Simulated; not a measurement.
# YbBi: geometry relaxation (part 1 of 2)

System: YbBi (P-6m2, 2 atoms in the cell).
Method: DFT PBE+U, scalar-relativistic, plane waves, PAW, Ueff = 6 eV on Yb f, spin-polarised.

The structure was built on a prototype by a generator; it need not be a known phase. It belongs to a series of runs on one base structure; here: volume 30.609 Å³/atom.

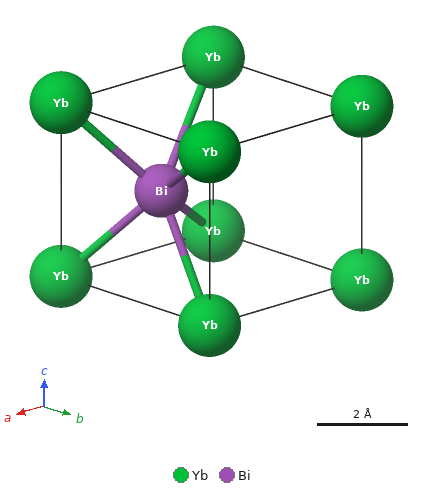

**Figure 1.** The structure as given in the input (ball-and-stick view of the cell of the calculation, seen at an oblique angle). An atom can appear more than once, as a periodic image.

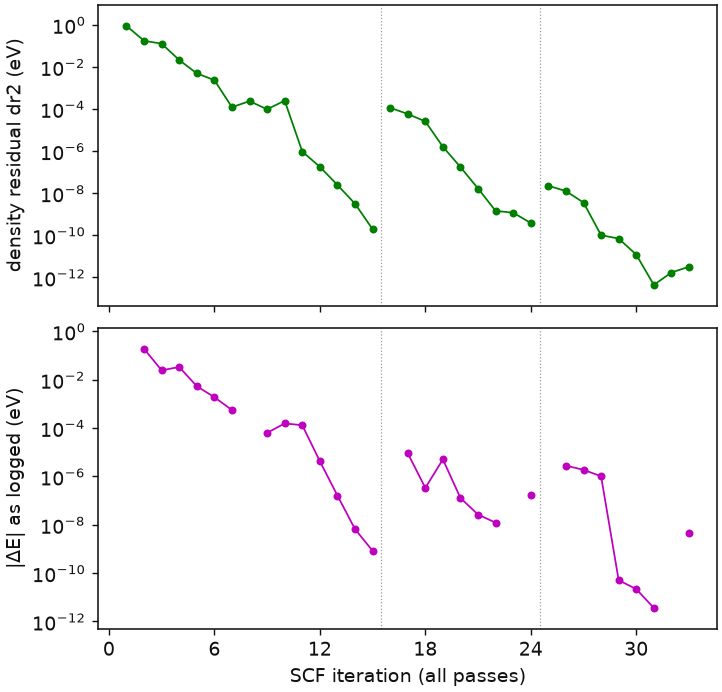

**Figure 2.** Convergence of the self-consistent field: density residual dr2 and size of the energy change against the SCF iteration. The dotted lines part the SCF passes of the relaxation: geometry steps, rejected trials and re-solves on a re-selected basis. The passes take 15, 9 and 9 iterations.

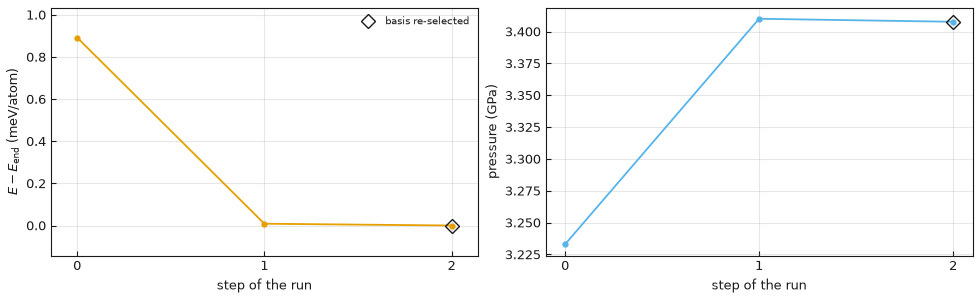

**Figure 3.** Progress of the relaxation, step by step (the first geometry is step 0 here and step 1 in the log).

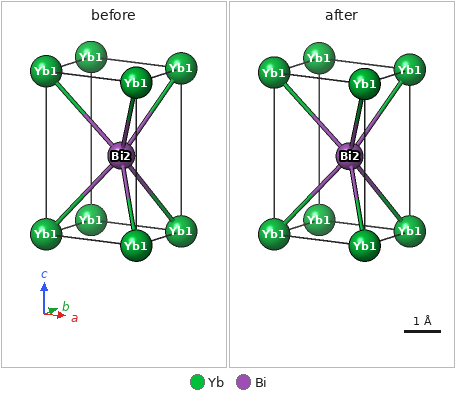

**Figure 4.** Before (left) and after (right) the relaxation, at one scale (ball-and-stick view of the cell of the calculation, seen slightly off an axis). No atom moves by more than 0.005 Å relative to the cell. The drawn cell changes at constant volume: a = b 3.900 → 3.915 Å (+0.4 %), c 4.649 → 4.612 Å (−0.8 %). Among the contacts that change: Yb1–Bi2 3.236 → 3.229 Å. The space group stays P-6m2 (No. 187). After 1 geometry step the energy has fallen by 0.9 meV per atom. All forces vanish by symmetry, so only the cell relaxes. The pressure goes from 3.23 to 3.41 GPa. A last SCF at the same geometry on a re-selected plane-wave basis shifts the energy by next to nothing (0.0 meV per atom). (Atoms are counted from 1 in the order of the input.)

The input that produced these results follows, with the program's output.

**The input**
```yaml
crystal:
  lattice:
    - [3.8995701833, 0.0, 0.0]
    - [-1.9497850916, 3.3771268426, 0.0]
    - [0.0, 0.0, 4.6485626093]
  atoms:
    - { symbol: Yb, position: [0.0, 0.0, 0.0], spin: 0.05 }
    - { symbol: Bi, position: [0.6666666667, 0.3333333333, 0.5] }
basis:
  ecutwfc: 420
  ecutrho_ratio: 4
kpoints:
  mp_grid: { grid: [8, 8, 8] }
hamiltonian:
  xc: pbe
  hubbard:
    sites:
      - { species: Yb, l: f, u_eff: 6.0, starting_ns: start.occupation_matrices }
    ns_hold: { iters: 6 }
scf:
  occupations: { method: gaussian, width: 0.05 }
  lower_state_search: "off"
output:
  forces: true
  stress: true
  eigenvalues: true
  populations: true
magnetization:
  spin_polarized: true
relax:
  f_tol: 0.04
  max_steps: 40
  cell: { stress_tol: 0.4, fix: [volume] }
```

Launch command:
```bash
dft run input.yaml --threads 2 --pin off --max-ram 2662MiB --backend cpu --events-out ev --progress --plain --runs-dir out
```

**Log**
```
Yb: projections on atomic orbitals take those of the free atom [Kr 4d10] 4f14 5s2 5p6 5d0 6s2, of charge +0.00 (hamiltonian.pseudopotentials.projection_atoms); the dataset's partial waves leave at most 1.5e-4 of an orbital's norm unspanned inside its sphere
Bi: projections on atomic orbitals take those of the free atom [Xe 4f14] 5d10 6s2 6p3, of charge +0.00 (hamiltonian.pseudopotentials.projection_atoms); the dataset's partial waves leave at most 4.7e-5 of an orbital's norm unspanned inside its sphere
hamiltonian.hubbard.sites[].starting_ns: atoms 0 take their starting occupation matrices from start.occupation_matrices, whose run converged (SHA-256 )
Engine: dft, aarch64-unknown-linux-gnu
Pseudopotentials: kind: paw
Pseudopotential: Yb, paw, valence charge 24, recommended cutoff 420 eV (normal), Yb.paw
Pseudopotential: Bi, paw, valence charge 15, recommended cutoff 420 eV (normal), Bi.paw
Functional definition: PBE
  parameter kappa = 0.804
  parameter beta = 0.06672455060314922
  exchange = pbe_x(kappa = kappa, mu = beta*pi^2/3)
  correlation = pbe_c(beta = beta)
Crystal: 2 atoms, lattice volume = 61.219 Å³
Basis set: ecut = 420 eV, 1191 PW (Γ), exchange–correlation on 54×54×64 points (8 copies of the dense FFT grid, shifted against one another)
Bands: 24, of which v1, the nominal top of the filled ones, is band 20 counted from 1 (19 counted from 0)
Symmetry: 12 space group operations
Space group: P-6m2 (ITA 187), of the structure as read, at distance tolerance 3.9e-5 Å
Magnetic group: BNS 187.209 (UNI 1439), of the structure as read, at distance tolerance 3.9e-5 Å
k-points: 50 of 512 (time reversal used)
Non-local potential: Yb, projectors of the file, l = 0: 3, l = 1: 2, l = 2: 2, l = 3: 3
Non-local potential: Bi, projectors of the file, l = 0: 2, l = 1: 2, l = 2: 2, l = 3: 2
PAW form: soft (Blöchl's): semilocal exchange-correlation on the pseudo side does not see the compensation charge
PAW one-centre angular grid: Yb, 590 points (default); XC on 64 Gauss nodes
PAW one-centre angular grid: Bi, 590 points (default); XC on 64 Gauss nodes
Initial density: superposition of atomic densities (chi_scale 0.1, normalization cell)
Starting moments: Σ|m| = 0.05 μB on 1 of 2 sites
Initial wavefunctions: pseudopotential atomic-orbital guess
Functional: x = pbe(κ = 0.804, μ = 0.2195149727645171), c = pbe(β = 0.06672455060314922)
iter 1 solved again at ethr=2.29e-3 eV; its pass at ethr=3.10e-3 eV (dr2=8.92e-1 eV) is discarded
SCF iter   1: F=—  HF=-26192.529627 eV  |F-HF|=—  |Δ(HF+E_count)|=         —  Δρ=2.18e-2 (↑1.79e-2 ↓2.18e-2)  dr2=8.88e-1  dr2_m=2.64e-3  M=0.003 μB ∫|m|=0.003 μB  β_m=0.30  ethr=2.29e-3  ⟨swp⟩=1.0  Hψ=13306  notcnv=0
preconditioner: auto → Resta (q_TF=auto, 2.531 Å⁻¹)  ε∞=4.7  [insulator: Δε(μ)=0.086 eV  Ē_g=14.984 eV  σ=0.050 eV  W_gap=0.64  n_scr=20 (ndim 8)  ℏωp=28.9 eV  f_vac=0.000  D(μ)=1.13/eV (n_scr^D=2)  ε∞_Penn≈4.7]
spin=Collinear: Resta preconditioning applied to the charge; magnetization (m = ρ↑ − ρ↓) channel mixes plain (no charge-response kernel on spin).
SCF iter   2: F=—  HF=-26192.342072 eV  |F-HF|=—  |Δ(HF+E_count)|=   1.88e-1  Δρ=8.21e-3 (↑6.63e-3 ↓8.21e-3)  dr2=1.73e-1  dr2_m=1.30e-3  M=0.002 μB ∫|m|=0.002 μB  β_m=0.30  ethr=2.28e-3  ⟨swp⟩=3.4  Hψ=4867  notcnv=0
SCF iter   3: F=—  HF=-26192.317719 eV  |F-HF|=—  |Δ(HF+E_count)|=   2.44e-2  Δρ=7.41e-3 (↑5.78e-3 ↓7.41e-3)  dr2=1.27e-1  dr2_m=6.62e-4  M=0.001 μB ∫|m|=0.002 μB  β_m=0.30  ethr=4.43e-4  ⟨swp⟩=2.3  Hψ=4769  notcnv=0  defer=45
SCF iter   4: F=—  HF=-26192.284335 eV  |F-HF|=—  |Δ(HF+E_count)|=   3.34e-2  Δρ=4.08e-3 (↑4.08e-3 ↓2.76e-3)  dr2=2.11e-2  dr2_m=3.30e-4  M=0.001 μB ∫|m|=0.001 μB  β_m=0.30  ethr=3.26e-4  ⟨swp⟩=3.1  Hψ=4951  notcnv=0  defer=45
SCF iter   5: F=—  HF=-26192.289709 eV  |F-HF|=—  |Δ(HF+E_count)|=   5.37e-3  Δρ=2.12e-3 (↑2.12e-3 ↓1.19e-3)  dr2=4.90e-3  dr2_m=1.69e-4  M=0.001 μB ∫|m|=0.001 μB  β_m=0.30  ethr=5.42e-5  ⟨swp⟩=2.0  Hψ=4644  notcnv=0  defer=46
SCF iter   6: F=—  HF=-26192.291598 eV  |F-HF|=—  |Δ(HF+E_count)|=   1.89e-3  Δρ=1.45e-3 (↑1.45e-3 ↓7.24e-4)  dr2=2.34e-3  dr2_m=8.59e-5  M=0.001 μB ∫|m|=0.001 μB  β_m=0.30  ethr=1.26e-5  ⟨swp⟩=2.4  Hψ=4129  notcnv=0  defer=46
SCF iter   7: F=—  HF=-26192.291044 eV  |F-HF|=—  |Δ(HF+E_count)|=   5.54e-4  Δρ=4.59e-4 (↑4.59e-4 ↓2.12e-4)  dr2=1.22e-4  dr2_m=4.36e-5  M=0.001 μB ∫|m|=0.001 μB  β_m=0.30  ethr=5.99e-6  ⟨swp⟩=2.5  Hψ=4250  notcnv=0  defer=46
Mixer restart at iter 7: flushing history
SCF iter   8: F=—  HF=-26192.290938 eV  |F-HF|=—  |Δ(HF+E_count)|=         —  Δρ=5.79e-4 (↑2.25e-4 ↓5.79e-4)  dr2=2.35e-4  dr2_m=2.23e-5  M=0.000 μB ∫|m|=0.000 μB  β_m=0.30  ethr=3.12e-7  ⟨swp⟩=2.5  Hψ=4579  notcnv=0  defer=46
Mixer restart at iter 8: flushing history
spin-set hold released at iteration 8 (site moments contracting): the magnetisation degrees of freedom join the quasi-Newton model from the next iteration; the mixer history was flushed
SCF iter   9: F=—  HF=-26192.291001 eV  |F-HF|=—  |Δ(HF+E_count)|=   6.31e-5  Δρ=3.82e-4 (↑1.32e-4 ↓3.82e-4)  dr2=9.67e-5  dr2_m=1.13e-5  M=0.000 μB ∫|m|=0.000 μB  β_m=0.65  ethr=3.12e-7  ⟨swp⟩=2.0  Hψ=3105  notcnv=0  defer=46
SCF iter  10: F=—  HF=-26192.291156 eV  |F-HF|=—  |Δ(HF+E_count)|=   1.55e-4  Δρ=3.64e-4 (↑3.46e-4 ↓3.64e-4)  dr2=2.48e-4  dr2_m=5.07e-8  M=0.000 μB ∫|m|=0.000 μB  β_m=0.46  ethr=2.48e-7  ⟨swp⟩=3.0  Hψ=4863  notcnv=0  defer=46
SCF iter  11: F=—  HF=-26192.291025 eV  |F-HF|=—  |Δ(HF+E_count)|=   1.31e-4  Δρ=2.57e-5 (↑2.45e-5 ↓2.57e-5)  dr2=9.49e-7  dr2_m=9.42e-8  M=0.000 μB ∫|m|=0.000 μB  β_m=0.63  ethr=2.48e-7  ⟨swp⟩=3.0  Hψ=4757  notcnv=0  defer=46
SCF iter  12: F=—  HF=-26192.291029 eV  |F-HF|=—  |Δ(HF+E_count)|=   4.26e-6  Δρ=7.95e-6 (↑6.74e-6 ↓7.95e-6)  dr2=1.79e-7  dr2_m=6.28e-9  M=0.000 μB ∫|m|=0.000 μB  β_m=0.82  ethr=2.43e-9  ⟨swp⟩=3.0  Hψ=5351  notcnv=0  defer=46
iter 13 did not close the SCF: its close was put off for a magnetic moment that had not settled (scf_convergence_deferred on its scf_iter line)
SCF iter  13: F=-26192.291029 eV  HF=-26192.291029 eV  |F-HF|=2.48e-9  |Δ(HF+E_count)|=   1.62e-7  Δρ=3.55e-6 (↑3.55e-6 ↓2.28e-6)  dr2=2.46e-8  dr2_m=1.23e-9  M=0.000 μB ∫|m|=0.000 μB  β_m=0.91  ethr=2.56e-10  ⟨swp⟩=9.7  Hψ=13958  notcnv=0
iter 14 did not close the SCF: its close was put off until two iterations running show no level that it waits for move by more than its bar (scf_convergence_deferred on its scf_iter line)
SCF iter  14: F=-26192.291029 eV  HF=-26192.291029 eV  |F-HF|=4.04e-10  |Δ(HF+E_count)|=   6.59e-9  Δρ=1.03e-6 (↑1.03e-6 ↓8.90e-7)  dr2=3.15e-9  dr2_m=1.50e-11  M=0.000 μB ∫|m|=0.000 μB  β_m=0.95  ethr=6.31e-11  ⟨swp⟩=2.5  Hψ=9213  notcnv=0
SCF iter  15: F=-26192.291029 eV  HF=-26192.291029 eV  |F-HF|=5.46e-11  |Δ(HF+E_count)|=  8.37e-10  Δρ=2.66e-7 (↑2.66e-7 ↓2.24e-7)  dr2=1.95e-10  dr2_m=3.64e-12  M=0.000 μB ∫|m|=0.000 μB  ethr=8.09e-12  ⟨swp⟩=2.2  Hψ=8019  notcnv=0
WARN: the starting moments were not kept: the SCF closed with an absolute magnetisation of 5.0e-6 μB, where they sum to 0.05 μB in size (1 site). That is at most 0.1 of that sum. Measured as dr2_m measures the in/out step, that magnetisation stands 1.9e-12 eV from none, at or under the dr2_threshold of 1.0e-7 eV: it is no larger than a step whose dr2_m would equal this threshold. The system may hold no moment; this SCF shows only that its start led to no more than that. To try another start: raise the starting moments (crystal.atoms[].spin, magnetization.per_species, magnetization.initial_magnetization, or on a non-collinear deck that types none of these the spinor_matrix: blocks that start its atoms; where the total moment is fixed, keep their sum and leave initial_magnetization as it is; typed ones take the place of any that the run laid by itself, positive ones on a crystal's lanthanoids without a Hubbard term where scf.initial_density.shell_occupations: [] is typed) or, if the notice of its spin-set hold's release reads "site moments contracting" or "site moments show no strong build", lengthen the hold (scf.mixing.spin_hold: { on: { confirm: 4 } }). Each may lead to a state that holds a moment. A second SCF, from the converged charge density, with the starting moments and any scf.initial_density.shell_occupations laid on it anew, would have followed, and was not run: the deck does not ask for one (magnetization.retry_lost_moments is false, the default). To let it run, set magnetization.retry_lost_moments: true and run the deck again, where that key's refused combinations let it; where memory then withholds it, that run's warning says so.
SCF 1 converged in 15 iterations: F = -26192.291029 eV  dr2 = 1.95e-10
  greatest PAW one-centre occupation: 0.996 electrons in one spin orbital (limit 2), on the Yb atom at site 0 (counted from 0), in its partial waves of l = 0
relax step   1: F+E_penalty+E_count = -26192.29102944 eV  Δ(F+E_penalty+E_count) = +0.000e0 eV  max|allowed force component| = 4.163e-17 eV/Å  Δτ_max = 0.0000 Å  P = +3.233 GPa  Ω = 61.219 Å³  fix = [volume]  reactions: volume +3.233 GPa  (15 SCF iters, dr2 threshold 1.00e-7 eV, accepted)
Initial density: handed on by an earlier stage of this run
Starting moments: Σ|m| = 0.05 μB on 1 of 2 sites; this step starts from the density that it was given
Initial wavefunctions: those handed on with the density
iter 1 solved again at ethr=5.89e-7 eV; its pass at ethr=3.10e-3 eV (dr2=2.30e-4 eV) is discarded
```

The PBE+U fixed-volume relaxation behind this (2 atoms in its input) took 35 s of wall time on 2 threads of Arm Neoverse V2, with a peak memory of 0.54 GiB. The host was shared, and the program was a development build.
